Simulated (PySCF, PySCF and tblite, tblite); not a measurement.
# C₇H₁₂GeN₂: telling isomers apart by computed NMR, part 3 of 4

PySCF and tblite. Atoms count from 0.

### 10 GFN2-xTB relaxation, isomer C, conformer 1

Job settings and geometry (Å):

```
{"job": {"xc": "GFN2-xTB", "basis": "xTB", "kind": "relax"}, "charge": 0, "multiplicity": 1}
C     -2.238000     1.247800    -0.150400
C     -1.841500    -0.220500    -0.199000
C     -1.831700    -0.757700    -1.623700
C     -0.476400    -0.404400     0.428200
C     -0.303200    -1.232800     1.570000
N      0.933900    -1.384300     2.092500
C      2.018900    -0.751700     1.557400
C      1.855100     0.075000     0.451500
Ge     3.357400     0.940200    -0.362000
N      0.607200     0.213300    -0.089500
H     -2.251800     1.615000     0.897900
H     -1.548800     1.870100    -0.744000
H     -3.275900     1.374800    -0.551900
H     -2.593000    -0.801700     0.381300
H     -2.861200    -0.653500    -2.062500
H     -1.556700    -1.826300    -1.626100
H     -1.126100    -0.181500    -2.257600
H     -1.142600    -1.751700     2.011300
H      2.995900    -0.893500     2.007200
H      4.019300    -0.015700    -1.377300
H      4.377300     1.331600     0.736600
H      2.871400     2.226800    -1.090900
```

What it wrote:

```text
step      E/eV     max force
  0    -784.87163    2.296
  1    -785.10760    0.950
  2    -785.18104    0.679
  3    -785.23704    0.598
  4    -785.25759    0.530
  5    -785.27004    0.266
  6    -785.27641    0.182
  7    -785.28022    0.175
  8    -785.28243    0.160
  9    -785.28415    0.085
 10    -785.28544    0.102
 11    -785.28649    0.099
 12    -785.28750    0.083
 13    -785.28854    0.086
 14    -785.28936    0.074
 15    -785.28991    0.066
 16    -785.29042    0.063
 17    -785.29119    0.093
 18    -785.29229    0.107
 19    -785.29349    0.079
 20    -785.29446    0.069
 21    -785.29523    0.087
 22    -785.29616    0.104
 23    -785.29760    0.109
 24    -785.29954    0.131
 25    -785.30143    0.118
 26    -785.30276    0.071
 27    -785.30359    0.054
 28    -785.30423    0.060
 29    -785.30484    0.061
 30    -785.30537    0.059
 31    -785.30576    0.043
 32    -785.30608    0.039
 33    -785.30608    0.039
 34    -785.30624    0.034
 35    -785.30662    0.030
 36    -785.30673    0.030
 37    -785.30701    0.029
 38    -785.30720    0.035
 39    -785.30748    0.040
 40    -785.30781    0.047
 41    -785.30820    0.049
 42    -785.30847    0.038
 43    -785.30861    0.019
 44    -785.30869    0.018
 45    -785.30876    0.029
 46    -785.30884    0.026
 47    -785.30891    0.018
 48    -785.30895    0.014
 49    -785.30898    0.016
 50    -785.30901    0.016
 51    -785.30904    0.016
 52    -785.30908    0.014
 53    -785.30912    0.015
 54    -785.30915    0.014
 55    -785.30919    0.020
 56    -785.30923    0.020
 57    -785.30926    0.013
 58    -785.30929    0.013
 59    -785.30932    0.014
 60    -785.30937    0.021
 61    -785.30943    0.021
 62    -785.30950    0.023
 63    -785.30956    0.022
 64    -785.30962    0.021
 65    -785.30967    0.017
 66    -785.30970    0.012
 67    -785.30972    0.012
 68    -785.30973    0.010
 69    -785.30975    0.009
 70    -785.30976    0.007
 71    -785.30977    0.009
 72    -785.30978    0.011
 73    -785.30979    0.011
 74    -785.30980    0.006
 75    -785.30981    0.006
 76    -785.30982    0.007
 77    -785.30982    0.008
 78    -785.30983    0.005
 79    -785.30983    0.004
```

The energy fell by 0.438 eV, and the atoms moved 0.14 Å (root mean square).

GFN2-xTB relaxation, isomer C, conformer 2:

Job settings and geometry (Å):

```
{"job": {"xc": "GFN2-xTB", "basis": "xTB", "kind": "relax"}, "charge": 0, "multiplicity": 1}
C     -2.336800    -0.258400    -1.391600
C     -1.640300     0.463300    -0.244900
C     -2.495900     0.466000     1.030400
C     -0.284000    -0.149600     0.030200
C     -0.145900    -1.495900     0.456600
N      1.090600    -2.001500     0.672900
C      2.209500    -1.235800     0.513300
C      2.082600     0.098200     0.125000
Ge     3.630200     1.188300    -0.153400
N      0.833900     0.597500    -0.113500
H     -1.703200    -0.253000    -2.297000
H     -2.588000    -1.310200    -1.122700
H     -3.297500     0.271700    -1.627600
H     -1.479800     1.517100    -0.545400
H     -1.977100     1.000500     1.853500
H     -2.751200    -0.562600     1.366100
H     -3.453900     1.013800     0.832400
H     -1.011500    -2.134300     0.584800
H      3.184800    -1.664700     0.705200
H      4.735700     0.789800     0.860700
H      3.243400     2.685700     0.063600
H      4.144200     0.993600    -1.599300
```

What it wrote:

```text
step      E/eV     max force
  0    -784.86272    2.339
  1    -785.10244    0.938
  2    -785.17956    0.678
  3    -785.23626    0.606
  4    -785.25669    0.535
  5    -785.26959    0.269
  6    -785.27640    0.185
  7    -785.28090    0.190
  8    -785.28374    0.176
  9    -785.28638    0.121
 10    -785.28870    0.130
 11    -785.29068    0.121
 12    -785.29232    0.100
 13    -785.29367    0.104
 14    -785.29457    0.058
 15    -785.29507    0.069
 16    -785.29548    0.065
 17    -785.29606    0.069
 18    -785.29687    0.083
 19    -785.29773    0.067
 20    -785.29838    0.061
 21    -785.29880    0.052
 22    -785.29920    0.050
 23    -785.29973    0.066
 24    -785.30040    0.081
 25    -785.30119    0.074
 26    -785.30197    0.070
 27    -785.30265    0.068
 28    -785.30320    0.049
 29    -785.30364    0.054
 30    -785.30398    0.047
 31    -785.30424    0.037
 32    -785.30424    0.037
 33    -785.30435    0.029
 34    -785.30456    0.024
 35    -785.30463    0.025
 36    -785.30479    0.029
 37    -785.30490    0.026
 38    -785.30505    0.030
 39    -785.30518    0.033
 40    -785.30530    0.026
 41    -785.30540    0.019
 42    -785.30550    0.022
 43    -785.30561    0.022
 44    -785.30572    0.026
 45    -785.30580    0.020
 46    -785.30586    0.018
 47    -785.30590    0.019
 48    -785.30595    0.018
 49    -785.30600    0.020
 50    -785.30605    0.017
 51    -785.30608    0.016
 52    -785.30612    0.016
 53    -785.30615    0.017
 54    -785.30618    0.016
 55    -785.30621    0.011
 56    -785.30623    0.010
 57    -785.30625    0.013
 58    -785.30628    0.015
 59    -785.30632    0.021
 60    -785.30636    0.016
 61    -785.30639    0.013
 62    -785.30642    0.010
 63    -785.30644    0.018
 64    -785.30647    0.019
 65    -785.30650    0.012
 66    -785.30652    0.014
 67    -785.30654    0.014
 68    -785.30655    0.014
 69    -785.30657    0.012
 70    -785.30658    0.006
 71    -785.30658    0.006
 72    -785.30659    0.007
 73    -785.30659    0.006
 74    -785.30660    0.003
```

Relaxing gained 0.444 eV and moved the atoms by 0.10 Å on average (rms).

### 11 Shieldings, isomer C, conformer 1: PBE0/6-31G*

Job settings and geometry (Å):

```
{"job": {"xc": "PBE0", "basis": "6-31G*", "kind": "nmr", "pop": false}, "charge": 0, "multiplicity": 1}
C     -2.150877     1.265059    -0.145894
C     -1.799695    -0.223092    -0.179306
C     -1.752939    -0.731810    -1.621101
C     -0.460695    -0.439133     0.471059
C     -0.287569    -1.251704     1.590892
N      0.896080    -1.430746     2.152582
C      1.924819    -0.805759     1.606667
C      1.779709     0.008676     0.489736
Ge     3.208258     0.971447    -0.426161
N      0.585187     0.182206    -0.062675
H     -2.212678     1.621357     0.880369
H     -1.383743     1.833441    -0.665285
H     -3.108390     1.436944    -0.631596
H     -2.555109    -0.786493     0.379073
H     -2.709601    -0.565210    -2.110266
H     -1.531189    -1.796863    -1.644697
H     -0.978272    -0.203184    -2.170516
H     -1.117778    -1.771186     2.051973
H      2.891918    -0.954707     2.071715
H      3.869448     0.096837    -1.440229
H      4.265288     1.421174     0.529186
H      2.617416     2.142130    -1.126375
```

What it wrote:

```text
coarse grid: 83584 points
cycle   1  E = -2459.3952415854  dE =  9.310e-01  |g| = 5.239e-01  |ddm| = 4.639e+00
cycle   2  E = -2459.3870713241  dE =  8.170e-03  |g| = 5.817e-01  |ddm| = 9.890e-01
cycle   3  E = -2459.4479823580  dE = -6.091e-02  |g| = 7.781e-02  |ddm| = 5.359e-01
cycle   4  E = -2459.4489338338  dE = -9.515e-04  |g| = 4.287e-02  |ddm| = 9.636e-02
cycle   5  E = -2459.4493192176  dE = -3.854e-04  |g| = 1.079e-02  |ddm| = 4.683e-02
cycle   6  E = -2459.4493414283  dE = -2.221e-05  |g| = 5.273e-03  |ddm| = 1.513e-02
cycle   7  E = -2459.4493479824  dE = -6.554e-06  |g| = 6.459e-04  |ddm| = 5.507e-03
final grid: 177944 points
cycle   8  E = -2459.4494070841  dE =  5.087e-08  |g| = 9.111e-04  |ddm| = 2.396e-03
cycle   9  E = -2459.4494066995  dE =  3.846e-07  |g| = 1.520e-03  |ddm| = 2.493e-03
cycle  10  E = -2459.4494072838  dE = -5.844e-07  |g| = 2.161e-04  |ddm| = 1.648e-03
cycle  11  E = -2459.4494072949  dE = -1.110e-08  |g| = 2.886e-05  |ddm| = 2.242e-04
cycle  12  E = -2459.4494072951  dE = -1.874e-10  |g| = 6.440e-06  |ddm| = 3.084e-05
converged SCF energy = -2459.4494072951

GIAO shielding tensors (ppm)
atom      isotropic    diamagn.    paramagn.     s11        s22        s33       span
  0 C      172.482     249.233     -76.751    160.166    165.447    191.833     31.668
  1 C      160.724     244.455     -83.731    155.359    155.762    171.053     15.694
  2 C      172.233     249.268     -77.034    160.030    164.871    191.800     31.770
  3 C       39.565     253.133    -213.568    -44.222      3.531    159.386    203.609
  4 C       59.037     260.492    -201.455    -32.928     60.331    149.708    182.636
  5 N      -66.468     329.564    -396.032   -370.364   -140.456    311.415    681.778
  6 C       53.630     258.824    -205.195    -49.386     56.046    154.229    203.615
  7 C       44.932     249.763    -204.831    -34.779     16.428    153.146    187.925
  8 Ge    1713.389    2760.160   -1046.771   1606.039   1730.126   1804.001    197.961
  9 N      -78.597     329.953    -408.550   -387.273   -153.708    305.191    692.464
 10 H       31.202      31.006       0.196     27.305     29.134     37.169      9.864
 11 H       30.552      31.382      -0.830     25.840     30.420     35.394      9.554
 12 H       31.185      30.913       0.272     27.323     28.671     37.562     10.239
 13 H       29.435      32.294      -2.860     26.288     27.033     34.983      8.695
 14 H       31.181      30.933       0.248     27.332     28.636     37.575     10.243
 15 H       31.206      31.049       0.158     27.272     29.169     37.179      9.907
 16 H       30.617      31.413      -0.797     25.964     30.506     35.380      9.416
 17 H       23.938      31.434      -7.496     20.049     22.671     29.093      9.044
 18 H       23.711      28.866      -5.156     19.441     22.348     29.343      9.902
 19 H       28.066      29.643      -1.576     22.204     22.566     39.430     17.226
 20 H       27.975      29.005      -1.030     20.821     23.271     39.832     19.011
 21 H       28.132      30.556      -2.424     20.703     24.188     39.504     18.801
```

Wall time 37 s (1 thread of Arm Neoverse V1, shared host); peak memory 1 GiB.

This run: HOMO -6.72 eV, LUMO -1.18 eV; dipole 0.87 D.

### 12 Shieldings, isomer C, conformer 2: PBE0/6-31G*

Job settings and geometry (Å):

```
{"job": {"xc": "PBE0", "basis": "6-31G*", "kind": "nmr", "pop": false}, "charge": 0, "multiplicity": 1}
C     -2.287862    -0.229495    -1.387791
C     -1.571315     0.477452    -0.236157
C     -2.440291     0.495011     1.022408
C     -0.248896    -0.181483     0.044771
C     -0.129503    -1.510755     0.453076
N      1.044132    -2.066072     0.697077
C      2.117744    -1.310324     0.536532
C      2.027337     0.014245     0.129125
Ge     3.524692     1.229987    -0.164959
N      0.839644     0.562039    -0.109723
H     -1.662842    -0.235876    -2.278015
H     -2.524087    -1.257848    -1.124113
H     -3.215661     0.287587    -1.621095
H     -1.354779     1.508841    -0.532473
H     -1.922758     0.999264     1.835475
H     -2.681681    -0.516440     1.341060
H     -3.369518     1.024073     0.824432
H     -0.990813    -2.150094     0.591945
H      3.076350    -1.772145     0.740284
H      4.654556     0.933356     0.767090
H      3.052944     2.626222     0.025334
H      4.052198     1.091841    -1.555134
```

What it wrote:

```text
coarse grid: 83584 points
cycle   1  E = -2459.3945875638  dE =  9.301e-01  |g| = 5.198e-01  |ddm| = 4.653e+00
cycle   2  E = -2459.3903220336  dE =  4.266e-03  |g| = 5.640e-01  |ddm| = 9.697e-01
cycle   3  E = -2459.4465875349  dE = -5.627e-02  |g| = 6.824e-02  |ddm| = 4.948e-01
cycle   4  E = -2459.4472619787  dE = -6.744e-04  |g| = 3.993e-02  |ddm| = 8.047e-02
cycle   5  E = -2459.4475976222  dE = -3.356e-04  |g| = 7.864e-03  |ddm| = 4.335e-02
cycle   6  E = -2459.4476071084  dE = -9.486e-06  |g| = 5.033e-03  |ddm| = 1.297e-02
cycle   7  E = -2459.4476133315  dE = -6.223e-06  |g| = 6.456e-04  |ddm| = 5.235e-03
final grid: 177944 points
cycle   8  E = -2459.4476935363  dE =  3.967e-08  |g| = 9.685e-04  |ddm| = 2.878e-03
cycle   9  E = -2459.4476929900  dE =  5.463e-07  |g| = 1.746e-03  |ddm| = 2.689e-03
cycle  10  E = -2459.4476937629  dE = -7.730e-07  |g| = 1.904e-04  |ddm| = 1.844e-03
cycle  11  E = -2459.4476937714  dE = -8.478e-09  |g| = 3.012e-05  |ddm| = 2.085e-04
cycle  12  E = -2459.4476937716  dE = -2.037e-10  |g| = 7.667e-06  |ddm| = 3.147e-05
converged SCF energy = -2459.4476937716

GIAO shielding tensors (ppm)
atom      isotropic    diamagn.    paramagn.     s11        s22        s33       span
  0 C      172.366     248.878     -76.512    160.224    165.580    191.293     31.069
  1 C      158.065     246.650     -88.585    143.177    156.736    174.283     31.105
  2 C      172.340     248.833     -76.493    160.150    165.591    191.279     31.129
  3 C       39.317     252.771    -213.453    -43.464      2.414    159.001    202.464
  4 C       59.953     261.416    -201.463    -36.527     53.179    163.205    199.733
  5 N      -63.579     329.402    -392.981   -369.853   -141.125    320.242    690.094
  6 C       53.583     258.220    -204.638    -50.120     56.664    154.204    204.324
  7 C       45.390     249.685    -204.295    -33.485     17.500    152.155    185.640
  8 Ge    1713.985    2759.613   -1045.628   1608.620   1728.946   1804.389    195.770
  9 N      -81.195     328.983    -410.179   -370.253   -152.591    279.258    649.511
 10 H       30.965      30.879       0.086     26.735     29.624     36.536      9.801
 11 H       31.095      31.529      -0.434     27.214     30.147     35.925      8.711
 12 H       30.997      30.696       0.301     27.252     28.351     37.387     10.135
 13 H       29.120      32.876      -3.756     25.961     26.881     34.519      8.558
 14 H       30.963      30.841       0.123     26.753     29.625     36.512      9.759
 15 H       31.099      31.505      -0.406     27.218     30.155     35.924      8.707
 16 H       30.997      30.675       0.323     27.255     28.345     37.392     10.137
 17 H       23.699      32.982      -9.283     19.476     21.463     30.158     10.682
 18 H       23.716      29.048      -5.332     19.484     22.342     29.321      9.838
 19 H       28.007      28.728      -0.721     20.901     23.361     39.759     18.858
 20 H       28.153      30.187      -2.034     20.871     23.940     39.646     18.775
 21 H       28.101      29.353      -1.252     22.119     22.664     39.520     17.401
```

It took 36 s on 1 thread of Arm Neoverse V1, shared host; peak memory 1 GiB.

Key values: HOMO -6.71 eV, LUMO -1.11 eV; dipole 1.06 D.

### 13 Boltzmann average, isomer C: properties at PBE0/6-31G*

Job settings and geometry (Å):

```
{"job": {"study": "conf", "smiles": "CC(C)c1cnc[c]([GeH3])n1", "search": {"seed": 4830, "n_embed": 60, "ff_keep": 14, "window": 2.5, "nmax": 6, "temps": [250, 298.15, 350], "t_ref": 298.15, "order": 0.001}, "level": {"nmr": {"xc": "PBE0", "basis": "6-31G*"}}, "kind": "conf"}, "charge": 0, "multiplicity": 1}
C     -2.150877     1.265059    -0.145894
C     -1.799695    -0.223092    -0.179306
C     -1.752939    -0.731810    -1.621101
C     -0.460695    -0.439133     0.471059
C     -0.287569    -1.251704     1.590892
N      0.896080    -1.430746     2.152582
C      1.924819    -0.805759     1.606667
C      1.779709     0.008676     0.489736
Ge     3.208258     0.971447    -0.426161
N      0.585187     0.182206    -0.062675
H     -2.212678     1.621357     0.880369
H     -1.383743     1.833441    -0.665285
H     -3.108390     1.436944    -0.631596
H     -2.555109    -0.786493     0.379073
H     -2.709601    -0.565210    -2.110266
H     -1.531189    -1.796863    -1.644697
H     -0.978272    -0.203184    -2.170516
H     -1.117778    -1.771186     2.051973
H      2.891918    -0.954707     2.071715
H      3.869448     0.096837    -1.440229
H      4.265288     1.421174     0.529186
H      2.617416     2.142130    -1.126375
```

What it wrote:

```text
conformer  sym    E(xTB)   E(DFT)   G(298.15 K)  weight  dipole/D
    1     C1      0.000    0.000    0.000   0.8695    0.873
    2     C1      0.075    1.142    1.124   0.1305    1.057

mean shielding (ppm) by class
class atoms           250 K   298.15 K      350 K
  0 C  0,2          172.357    172.357    172.357
  1 C  1            160.481    160.377    160.273
  2 C  3             39.542     39.532     39.523
  3 C  4             59.121     59.157     59.192
  4 N  5            -66.204    -66.091    -65.978
  5 C  6             53.625     53.623     53.622
  6 C  7             44.974     44.991     45.009
  7 Ge 8           1713.443   1713.466    1713.49
  8 N  9            -78.835    -78.936    -79.038
  9 H  10,11,12      30.993     30.994     30.995
 10 H  13            29.406     29.394     29.381
 11 H  17            23.916     23.906     23.897
 12 H  18            23.711     23.711     23.711
 13 H  19,20,21       28.06     28.061     28.063
```

The search (ETKDG and KDG, UFF, GFN2-xTB) embedded 60 structures, kept 2 distinct ones after the force field and 2 after xTB; 2 were carried on (window 2.5 kcal/mol at the search's own energies). Energies: PBE0/6-31G* with D3(BJ).

Conformer by conformer (298 K):

```csv
no.,group,mirror pair,ΔE xTB,ΔE DFT,ΔG,weight (%),μ (D),C0–C1–C3–N9 (°),"A, B, C (GHz)"
1,C1,no,0.00,0.00,0.00,86.9,0.87,-60,"1.51, 0.55, 0.44"
2,C1,no,0.07,1.14,1.12,13.1,1.06,118,"1.92, 0.46, 0.41"
```

Energies in kcal/mol. ΔG holds xTB vibrations and rotation, symmetry numbers and mirror pairs.

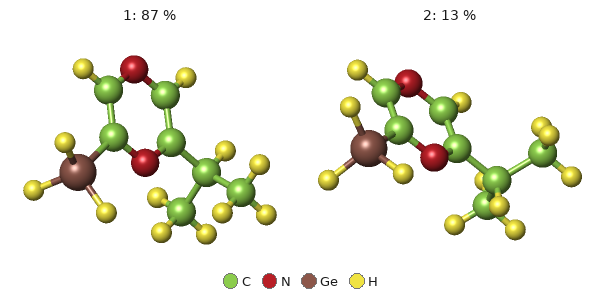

The conformers with their weights.

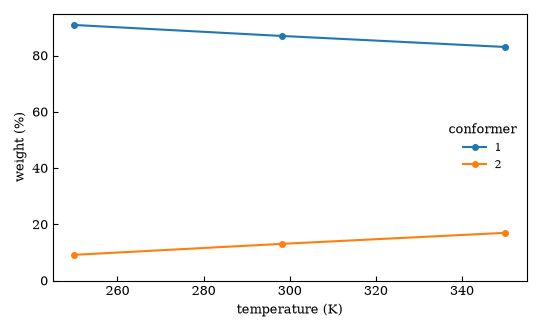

Weights against temperature.

How the weights hang on the way they are made:

```csv
scheme,1,2,mean μ (D)
DFT free energy,87,13,0.90
"DFT energy, symmetry counted",87,13,0.90
DFT energy alone,87,13,0.90
"xTB energy, symmetry counted",53,47,0.96
xTB free energy,52,48,0.96
lowest conformer only,100,0,0.87
equal weights,50,50,0.96
```

Shifts against references run at the same level (¹³C TMS 196.4, ¹H TMS 32.41, ¹⁵N NH3 261.4 ppm of shielding), by class of atoms, at 298 K:

```csv
atoms,environment,no. 1,no. 2,average
C3,substituted aromatic carbon next to a ring nitrogen,156.8,157.1,156.9
C7,substituted aromatic carbon next to a ring nitrogen,151.5,151.0,151.4
C6,aromatic CH next to a ring nitrogen,142.8,142.8,142.8
C4,aromatic CH next to a ring nitrogen,137.4,136.4,137.2
C1,sp3 CH on an aromatic ring,35.7,38.3,36.0
"C0, C2",methyl carbon,24.0,24.0,24.0
H18,hydrogen on an aromatic CH next to a ring nitrogen,8.70,8.70,8.70
H17,hydrogen on an aromatic CH next to a ring nitrogen,8.47,8.71,8.51
"H19, H20, H21",hydrogen on a germanium bonded to C,4.35,4.32,4.35
H13,hydrogen on an sp3 CH on an aromatic ring,2.98,3.29,3.02
"H10, H11, H12 and 3 more",hydrogen on a methyl carbon,1.42,1.39,1.42
N9,pyridine-type ring nitrogen,340.0,342.6,340.4
N5,pyridine-type ring nitrogen,327.9,325.0,327.5
Ge8,"germanium bonded to C, 3 H",1713 (σ),1714 (σ),1713 (σ)
```

Effective distances for nuclear Overhauser effects, ⟨r⁻⁶⟩^(−1/6) over all pairs of two classes (Å): H13···H17 2.47; H10···H13 2.61; H18···H19 3.55; H10···H17 3.69.

(Part 3 of 4 ends here.)
